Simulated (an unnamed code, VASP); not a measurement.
# Cross-check of AlN (AlN(110)) between VASP and the unnamed code, part 3 of 3

One calculation is typed for both programs; each brings its own data sets and cutoff. How far apart do they land?  The structure shown is the end of the VASP relaxation below.

VASP 6.6.1 and the unnamed code.

So far: The starting structure; VASP: relaxation, PBEsol; the unnamed code: single point, PBEsol; Comparison; VASP: band structure, PBEsol.

## (6) the unnamed code: band structure, PBEsol

Level of this step: the unnamed code beside VASP: Kohn-Sham DFT, plane waves, PBEsol (unnamed code).

The same cell, functional, mesh and smearing now go to the unnamed code, which takes its cutoff from its data sets.

input.yaml reads:

```yaml
crystal:
  lattice:
    - [3.0943471961, 0.0, 0.0]
    - [0.0, 4.3760677714, 0.0]
    - [0.0, 0.0, 28.3773887844]
  atoms:
    - { symbol: Al, position: [0.0, 0.039189194, 0.2884033964] }
    - { symbol: Al, position: [0.5, 0.4965945963, 0.3343466764] }
    - { symbol: Al, position: [0.0, 0.9966060758, 0.3910619297] }
    - { symbol: Al, position: [0.5, 0.4955205233, 0.4452303198] }
    - { symbol: Al, position: [0.0, 0.9960618297, 0.5] }
    - { symbol: Al, position: [0.5, 0.4955205233, 0.5547696802] }
    - { symbol: Al, position: [0.0, 0.9966060758, 0.6089380703] }
    - { symbol: Al, position: [0.5, 0.4965945963, 0.6656533236] }
    - { symbol: Al, position: [0.0, 0.039189194, 0.7115966036] }
    - { symbol: "N", position: [0.0, 0.7431901998, 0.3357692928] }
    - { symbol: "N", position: [0.5, 0.2390256359, 0.281735093] }
    - { symbol: "N", position: [0.0, 0.7460288943, 0.4453588896] }
    - { symbol: "N", position: [0.5, 0.2476856723, 0.3904959478] }
    - { symbol: "N", position: [0.0, 0.7460288943, 0.5546411104] }
    - { symbol: "N", position: [0.5, 0.2462565868, 0.5] }
    - { symbol: "N", position: [0.0, 0.7431901998, 0.6642307072] }
    - { symbol: "N", position: [0.5, 0.2476856723, 0.6095040522] }
    - { symbol: "N", position: [0.5, 0.2390256359, 0.718264907] }
hamiltonian:
  xc: pbesol
  pseudopotentials: { kind: paw }
kpoints:
  mp_grid: { grid: [8, 6, 1] }
  band_path:
    path:
      - [0.0, 0.0, 0.0]
      - [0.07692, 0.0, 0.0]
      - [0.15385, 0.0, 0.0]
      - [0.26923, 0.0, 0.0]
      - [0.34615, 0.0, 0.0]
      - [0.42308, 0.0, 0.0]
      - [0.5, 0.0, 0.0]
      - [0.5, 0.07692, 0.0]
      - [0.5, 0.19231, 0.0]
      - [0.5, 0.26923, 0.0]
      - [0.5, 0.34615, 0.0]
      - [0.5, 0.46154, 0.0]
      - [0.5, 0.5, 0.0]
      - [0.42308, 0.5, 0.0]
      - [0.30769, 0.5, 0.0]
      - [0.23077, 0.5, 0.0]
      - [0.11538, 0.5, 0.0]
      - [0.03846, 0.5, 0.0]
      - [0.0, 0.5, 0.0]
      - [0.0, 0.38462, 0.0]
      - [0.0, 0.30769, 0.0]
      - [0.0, 0.23077, 0.0]
      - [0.0, 0.11538, 0.0]
      - [0.0, 0.03846, 0.0]
      - [0.03846, 0.03846, 0.0]
      - [0.11538, 0.11538, 0.0]
      - [0.19231, 0.19231, 0.0]
      - [0.30769, 0.30769, 0.0]
      - [0.38462, 0.38462, 0.0]
      - [0.5, 0.5, 0.0]
    npoints: 1
scf:
  occupations: { method: gaussian, width: 0.03 }
  n_extra_bands: 15
efield:
  axis: 3
  dipole_correction: true
  ramp_width: 0.04
output:
  forces: true
  eigenvalues: true
```

Launch:

```console
dft run input.yaml --threads 8 --pin off --max-ram 18432MiB --backend cpu --events-out ev --progress --plain --runs-dir out
```

Numbers of over 12 decimals in the logs are rounded to 6 here.

The log of the run:

```text
[...]
Crystal: 18 atoms, lattice volume = 384.260 Å³
Basis set: ecut = 420 eV, 7491 PW (Γ), exchange–correlation on 48×60×384 points (8 copies of the dense FFT grid, shifted against one another)
Bands: 51, of which v1, the nominal top of the filled ones, is band 36 counted from 1 (35 counted from 0)
Symmetry: 2 space group operations
[...]
k-point 0: bands = [... 32 lower, 0.1389, 0.1697, 0.3564, 0.3955, 3.4045, 3.6156, 3.7010, 4.4814, ... 11 higher]
  k-point 1: bands = [... 32 lower, 0.0286, 0.0343, 0.2921, 0.3889, 3.8240, 3.9182, 4.0946, 4.8135, ... 11 higher]
  k-point 2: bands = [... 32 lower, -0.2211, -0.1926, 0.3450, 0.3503, 4.3627, 4.3941, 5.1131, 5.6948, ... 11 higher]
  k-point 19: bands = [... 32 lower, -0.4279, -0.3756, 0.6285, 0.7054, 4.9188, 4.9473, 6.1524, 6.3592, ... 11 higher]
[key lines of the parts left out:]
SCF converged after 8 iterations
Free energy (F): -8149.116249 eV
Fermi energy:    2.039317 eV
Dipole field:    D = -0.000001 V/Å  (p = -0.000002 e·Å, saw-weighted, corrected)
Work function:   Φ+ = 4.3550 eV   Φ− = 4.3549 eV
```

Run time: 21 s. Hardware: 8 threads of Arm Neoverse N1, shared host; peak memory 1.3 GiB; 2.8 min of CPU time.

## (7) Comparison

Compared:

| quantity | unnamed code | VASP | difference |
| --- | --- | --- | --- |
| gap over the path points (eV) | 2.668 | 2.652 | +0.016 |

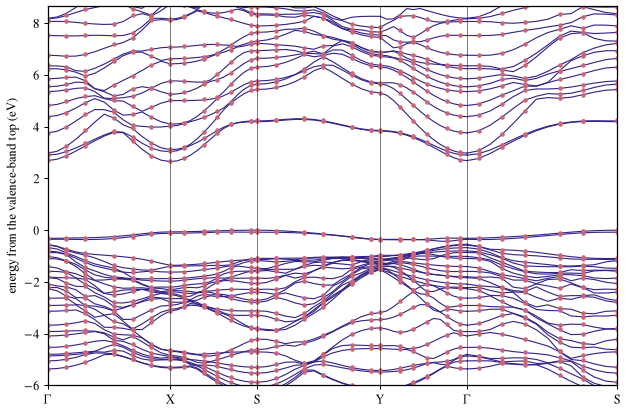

Bands from VASP (lines) and levels from the unnamed code (dots). Dots without a line are higher empty bands that the VASP plot leaves out.

Levels at points of the path, from each program's valence-band top (eV; 4 filled, then empty):

| k (reciprocal lattice) | unnamed code | VASP |
| --- | --- | --- |
| 0.000 0.000 0.000 | -0.57 -0.54 -0.35 -0.31 2.70 2.91 3.00 | -0.57 -0.54 -0.35 -0.31 2.69 2.90 2.98 |
| 0.077 0.000 0.000 | -0.77 -0.72 -0.35 -0.30 2.89 3.05 3.26 | -0.78 -0.73 -0.35 -0.30 2.88 3.04 3.24 |
| 0.154 0.000 0.000 | -0.95 -0.89 -0.36 -0.29 3.27 3.36 3.85 | -0.96 -0.90 -0.36 -0.29 3.26 3.34 3.84 |
| 0.269 0.000 0.000 | -1.35 -0.98 -0.32 -0.24 3.79 3.83 4.35 | -1.36 -0.99 -0.32 -0.25 3.78 3.81 4.34 |
| 0.346 0.000 0.000 | -1.48 -1.06 -0.24 -0.18 3.46 3.62 3.95 | -1.49 -1.07 -0.24 -0.18 3.45 3.60 3.93 |
| 0.423 0.000 0.000 | -1.53 -1.18 -0.16 -0.10 2.89 3.19 3.38 | -1.55 -1.19 -0.16 -0.10 2.87 3.17 3.37 |
| 0.500 0.000 0.000 | -1.38 -1.35 -0.12 -0.06 2.67 3.06 3.13 | -1.39 -1.36 -0.12 -0.06 2.65 3.04 3.11 |
| 0.500 0.077 0.000 | -1.38 -1.33 -0.11 -0.06 2.78 3.19 3.20 | -1.39 -1.34 -0.11 -0.06 2.77 3.17 3.19 |
| 0.500 0.192 0.000 | -1.36 -1.28 -0.09 -0.04 3.30 3.55 3.79 | -1.37 -1.29 -0.09 -0.04 3.29 3.54 3.78 |
| 0.500 0.269 0.000 | -1.35 -1.23 -0.08 -0.02 3.76 3.86 4.37 | -1.36 -1.24 -0.08 -0.02 3.74 3.85 4.35 |

At this near-relaxed geometry the largest component of a force difference is 16 meV/Å. Among the levels compared (up to four filled and three empty ones at each point), filled levels agree within 11 meV and empty ones within 20 meV.

## (8) Summary of results

| Item | Value |
| --- | --- |
| difference in gap on the k mesh (single point, PBEsol) | 0.017 eV |
| r.m.s. force difference (single point, PBEsol) | 8.0 meV/Å |
| difference in gap over the path points (band structure, PBEsol) | 0.016 eV |
| r.m.s. force difference (band structure, PBEsol) | 7.6 meV/Å |

What this shows: The r.m.s. force difference is 8.0 meV/Å (single point, PBEsol), within the 12 meV/Å picked in this series as the mark of a large difference. Differences of this kind measure data sets and numerical settings, not the functional's error against experiment.

[Lines on the potential files, build, host, timing and source positions are cut from VASP's logs without a mark.]

[Logs are printed without paths, hosts, clocks, repeated set-up lines and the standing remarks that a program may print on its own settings, such as how far it seeks lower states.]

[Hosts, paths, dates, database ids (printed as entryN), source tags and the programs' standing remarks are cut or masked in the printed files.]
